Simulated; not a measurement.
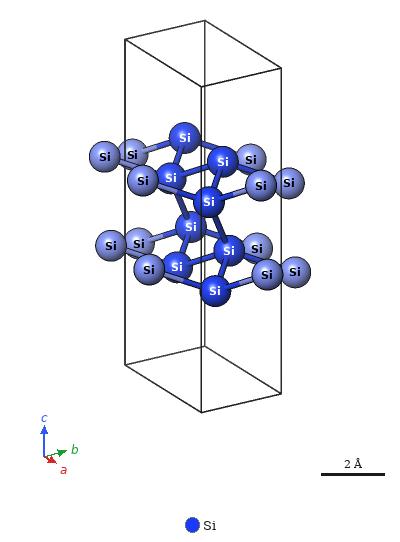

*The structure (ball-and-stick view of the 2 × 1 repeat of the cell, with the vacuum cut short, seen slightly off an axis; neighbours outside the cell are drawn fainter). An atom can appear more than once, as a periodic image.*

Near neighbours in the periodic cell (some may lie outside the picture): Si has 4 Si at 2.38 to 2.56 Å; Si has 3 Si at 2.38 Å.

**Single-point calculation of Si**

Si (slab, 4 atoms in the cell), computed with DFT, PBE, dispersion d3bj, plane waves, PAW, no spin polarisation.

## The input
```yaml
crystal:
  lattice:
    - [3.8472023583, 0.0, 0.0]
    - [-1.9236011792, 3.3317749758, 0.0]
    - [0.0, 0.0, 18.4446971468]
  atoms:
    - { symbol: Si, position: [0.3333333333, 0.6666666667, 0.2902356919] }
    - { symbol: Si, position: [0.6666666667, 0.3333333333, 0.243972561] }
    - { symbol: Si, position: [0.1666666667, 1.6666666667, 0.4405317245] }
    - { symbol: Si, position: [0.5, 1.3333333333, 0.3942690172] }
kpoints:
  mp_grid: { grid: [7, 7, 1] }
hamiltonian:
  xc: pbe
  dispersion: d3bj
scf:
  occupations: { method: tetrahedron }
output:
  forces: true
  eigenvalues: true
efield:
  axis: 3
  dipole_correction: true
  ramp_width: 0.04
```

Machine: 4 threads of Arm Neoverse V1, 24 GiB of memory available, shared host.

Command:
```bash
dft run input.yaml --threads 4 --pin off --max-ram 12288MiB --backend cpu --events-out ev --progress --plain --runs-dir out
```

## The program's output
```
Warning: output.forces, output.stress, relax.cell or npt_langevin: where a Kohn–Sham band that disperses or a degenerate level is filled in part under the method tetrahedron, the forces or the stress that this run publishes need not agree with its energy (scf.occupations.method in the input reference, under Limitations); prefer a smearing scheme for the forces or the stress
Engine: dft, aarch64-unknown-linux-gnu
Pseudopotentials: kind: paw
Pseudopotential: Si, paw, valence charge 4, recommended cutoff 420 eV (normal), Si.paw
Functional definition: PBE
  parameter kappa = 0.804
  parameter beta = 0.06672455060314922
  exchange = pbe_x(kappa = kappa, mu = beta*pi^2/3)
  correlation = pbe_c(beta = beta)
Crystal: 4 atoms, lattice volume = 236.424 Å³
Basis set: ecut = 420 eV, 4621 PW (Γ), exchange–correlation on 54×54×250 points (8 copies of the dense FFT grid, shifted against one another)
Bands: 12, of which v1, the nominal top of the filled ones, is band 8 counted from 1 (7 counted from 0)
Symmetry: 1 space group operations
k-points: 25 of 49 (time reversal used)
Non-local potential: Si, projectors of the file, l = 0: 2, l = 1: 2, l = 2: 2
PAW form: soft (Blöchl's): semilocal exchange-correlation on the pseudo side does not see the compensation charge
PAW one-centre angular grid: Si, 110 points (default); XC on 64 Gauss nodes
Initial density: superposition of atomic densities (neutral atoms: chi_scale 0, normalization atom), corrected by the library's trained network
Initial wavefunctions: pseudopotential atomic-orbital guess
Functional: x = pbe(κ = 0.804, μ = 0.2195149727645171), c = pbe(β = 0.06672455060314922)
SCF iter   1: F=—  HF=-2542.241186 eV  |F-HF|=—  |Δ(HF+E_count)|=         —  Δρ=2.40e-3  dr2=2.47e-2  ethr=1.77e-3  p=0.000 e·Å  D=8.08e-7 V/Å  ΔV_dip=-0.00 eV  dr2_dipole=1.46e-9  V_vac-E_F(+/−)=4.77/4.77 eV  ⟨swp⟩=9.0  Hψ=2667  notcnv=0
efield: sawtooth ramp at fractional position 0.8223 (placed from the atoms, in the widest stretch of the axis that holds none; the zero of the levels goes with the place), width 0.0400; the density the first Hamiltonian is built on has a dipole p = 0.000 e·Å; the dipole correction subtracts the counter field D = 8.08e-7 V/Å, which shifts the + side's vacuum level by -0.00 eV against the − side's; the planar-averaged density in the ramp window peaks in size at 2.1e-5 e/Å³
preconditioner: auto → none  [insulator: Δε(μ)=0.073 eV  Ē_g=7.167 eV  n_scr=10 (ndim 8)  ℏωp=9.7 eV  f_vac=0.566  ε∞_Penn≈2.8]
SCF iter   2: F=—  HF=-2542.243177 eV  |F-HF|=—  |Δ(HF+E_count)|=   1.99e-3  Δρ=1.50e-3  dr2=2.69e-2  ethr=1.55e-4  p=-0.000 e·Å  D=-2.28e-5 V/Å  ΔV_dip=0.00 eV  dr2_dipole=8.19e-8  V_vac-E_F(+/−)=5.04/5.04 eV  ⟨swp⟩=3.6  Hψ=855  notcnv=0  κ⁻¹=1.0e0(r=1)
SCF iter   3: F=—  HF=-2542.238358 eV  |F-HF|=—  |Δ(HF+E_count)|=   4.82e-3  Δρ=7.19e-4  dr2=1.37e-3  ethr=1.55e-4  p=0.000 e·Å  D=6.32e-5 V/Å  ΔV_dip=-0.00 eV  dr2_dipole=6.08e-7  V_vac-E_F(+/−)=4.92/4.92 eV  ⟨swp⟩=3.0  Hψ=563  notcnv=0  κ⁻¹=2.4e-2(r=2)
SCF iter   4: F=—  HF=-2542.238404 eV  |F-HF|=—  |Δ(HF+E_count)|=   4.53e-5  Δρ=1.54e-4  dr2=1.70e-4  ethr=8.55e-6  p=-0.001 e·Å  D=-5.67e-4 V/Å  ΔV_dip=0.01 eV  dr2_dipole=5.06e-5  V_vac-E_F(+/−)=4.95/4.94 eV  ⟨swp⟩=2.6  Hψ=573  notcnv=0  κ⁻¹=3.4e-3(r=3)
SCF iter   5: F=—  HF=-2542.238596 eV  |F-HF|=—  |Δ(HF+E_count)|=   1.92e-4  Δρ=2.29e-4  dr2=2.06e-3  ethr=1.06e-6  p=0.003 e·Å  D=2.39e-3 V/Å  ΔV_dip=-0.04 eV  dr2_dipole=8.90e-4  V_vac-E_F(+/−)=4.93/4.97 eV  ⟨swp⟩=4.0  Hψ=617  notcnv=0  κ⁻¹=1.7e-3(r=4)
SCF iter   6: F=—  HF=-2542.238423 eV  |F-HF|=—  |Δ(HF+E_count)|=   1.73e-4  Δρ=3.39e-5  dr2=2.11e-6  ethr=1.06e-6  p=-0.000 e·Å  D=-1.88e-5 V/Å  ΔV_dip=0.00 eV  dr2_dipole=5.71e-8  V_vac-E_F(+/−)=4.95/4.95 eV  ⟨swp⟩=3.2  Hψ=532  notcnv=0  κ⁻¹=3.4e-5(r=5)
SCF iter   7: F=—  HF=-2542.238418 eV  |F-HF|=—  |Δ(HF+E_count)|=   5.10e-6  Δρ=9.81e-6  dr2=2.07e-7  ethr=1.32e-8  p=-0.000 e·Å  D=-3.35e-6 V/Å  ΔV_dip=0.00 eV  dr2_dipole=1.89e-11  V_vac-E_F(+/−)=4.95/4.95 eV  ⟨swp⟩=3.6  Hψ=715  notcnv=0  κ⁻¹=2.6e-6(r=6)
SCF iter   8: F=-2542.238419 eV  HF=-2542.238419 eV  |F-HF|=7.79e-9  |Δ(HF+E_count)|=   3.89e-7  Δρ=1.63e-6  dr2=1.95e-8  ethr=6.25e-10  p=0.000 e·Å  D=1.25e-6 V/Å  ΔV_dip=-0.00 eV  dr2_dipole=1.34e-11  V_vac-E_F(+/−)=4.95/4.95 eV  ⟨swp⟩=5.7  Hψ=1228  notcnv=0
WARN: dispersion: an atom stands within reach of a switch of its C6 between two reference coordination numbers of its element: through that C6 alone, e_disp changes by 0.025 eV or more while the distances to its neighbours run over a stretch of 0.05 Å that contains this geometry (sites counted from 0 in the run's list of atoms or, in a supercell that it derives, in that cell's: here a list of 4) — site 1 (Si): coordination number 3.304 (about 3.15 to 3.46 with every neighbour 0.05 Å farther or nearer), switch near 3.404 between the references 2.941 (weight 0.68) and 3.868 (weight 0.32), e_disp changing by some 0.03 eV; site 2 (Si): coordination number 3.304 (about 3.15 to 3.46 with every neighbour 0.05 Å farther or nearer), switch near 3.404 between the references 2.941 (weight 0.68) and 3.868 (weight 0.32), e_disp changing by some 0.03 eV; some 0.05 eV in sum. This is how the published method behaves, and the energy and the forces stay consistent. Where you compare this geometry's total energy with another's, compare their components.e_disp too, and, where the geometries are yours to choose, keep both on one side of the switch, which a site's coordination number tells: a relaxation that ends in reach of it can search the other side under relax.adjacent_minimum: search, except where no move that the cell, the constraints and the symmetry allow carries the atom there
SCF 1 converged in 8 iterations: F = -2542.238419 eV  dr2 = 1.95e-8
  greatest PAW one-centre occupation: 0.678 electrons in one spin orbital (limit 2), on the Si atom at site 1 (counted from 0), in its partial waves of l = 0
```

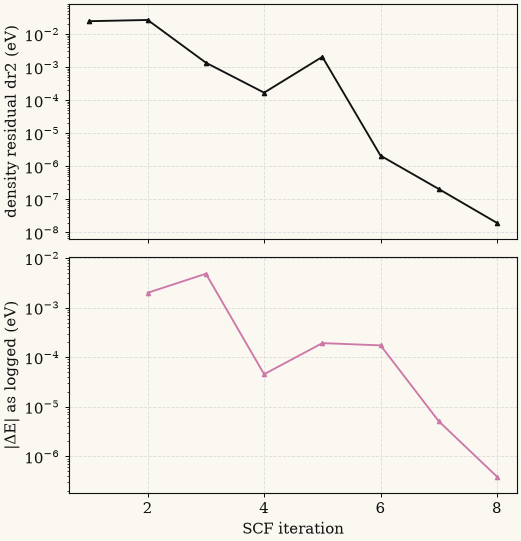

*Convergence of the self-consistent field: density residual dr2 and size of the energy change against the SCF iteration.*

The residual comes down, with one marked jump up, by a factor of about 10, at step 5.

```
SCF converged after 8 iterations
Stability not checked: this state was not tested for a lower state beside it, because cold or Methfessel-Paxton smearing, or corrected tetrahedra, fill the levels in a way that the test cannot read (fill_not_monotonic; see scf.lower_state_search)
Free energy (F): -2542.238419 eV
Harris-Foulkes:  -2542.238419 eV  (|F-HF|=7.79e-9)
Internal energy: -2542.238419 eV  (E = F + TS)
E sigma→0 (E₀):  -2542.238419 eV
Fermi energy:    -1.143284 eV
Dipole field:    D = -0.000003 V/Å  (p = -0.000004 e·Å, saw-weighted, corrected)
Work function:   Φ+ = 4.9514 eV   Φ− = 4.9514 eV
Levels:          The Fermi level and band energies are counted from a zero that moves with the ramp; work functions are not
--- Per-component energies (eV) ---
  E_band       = -95.340559
  E_kinetic    = 156.258712
  E_local      = -2857.823729  (includes V_loc(G=0)·N_el)
  E_nonlocal   = 103.227770
  E_hartree    = 1347.725043
  E_xc         = -218.515161
  E_vxc        = -183.779590  (∫ρ·V_xc dr)
  E_paw        = -2049.808956  (= ΣΔE_a)
  E_vpaw       = -8.678541  (= ΣTr[D̂ρ^β])
  E_aug_tail   = 0.000027  (compensation charges beyond the density's cutoff)
  E_efield     = 0.000000  (sawtooth field / dipole correction)
  E_vefield    = 0.000000  (∫n·V_field dr)
  E_ewald      = 977.697639
  E_disp       = -0.999764  (pairwise vdW)
  E_smearing   = -0.000000  (= −TS)
  E_closure    = 0.000000  (closes the sum)
  Σ components = -2542.238419   (vs F -2542.238419, Δ=0.00e0)
--- Forces (eV/Å), atoms counted from 1 ---
  atom   1  Si    -0.07636972    -0.06878250     0.00848463
  atom   2  Si     0.17298872    -0.12507368     0.01474004
  atom   3  Si    -0.17298933     0.12507273    -0.01469414
  atom   4  Si     0.07637056     0.06878409    -0.00852700
  max |Σ_I F_I| component: 3.55e-6 eV/Å
--- Band table (eV; the first three rows and the last of 25) ---
  k-point 0: bands = ["-13.1325", "-11.0131", "-6.1308", "-2.6819", "-2.2141", "-2.0782", "-1.8792", "-1.1433", "-0.0078", "0.9420", "1.2131", "1.8201"]
  k-point 1: bands = ["-12.8938", "-10.7749", "-5.9414", "-4.4692", "-2.7988", "-2.4853", "-2.0299", "-1.8389", "0.7588", "1.3581", "1.5391", "1.6168"]
  k-point 2: bands = ["-12.1996", "-10.0797", "-6.8035", "-5.5274", "-4.5902", "-3.2900", "-2.6382", "-1.4604", "0.1166", "0.4359", "1.4099", "1.8068"]
  k-point 24: bands = ["-11.5656", "-9.4544", "-7.8602", "-6.0337", "-4.8712", "-4.2917", "-3.1182", "-1.5888", "0.0167", "0.6429", "2.1204", "2.2843"]
```

## Key numbers

- outcome: converged
- electrons treated: 16
- free energy: −2542.2384 eV
- Fermi energy: −1.143 eV
- gap on the k-point mesh: 0.06 eV
- largest force (length of the vector): 0.214 eV/Å
- wall time: 2 s (CPU time 7.5 s)
- peak memory: 0.41 GiB

## Remarks

Settings chosen away from the usual ones: kpoints.mp_grid.grid set to [7, 7, 1] (from [9, 9, 1]); scf.occupations.width removed; scf.occupations.method set to tetrahedron (from gaussian); basis.ecutwfc removed. These settings are looser than, or depart from, a standard set-up, so the numbers are not reference values for this system. So coarse a mesh can miss the band edges, so the true gap of this method can be much smaller, or zero.
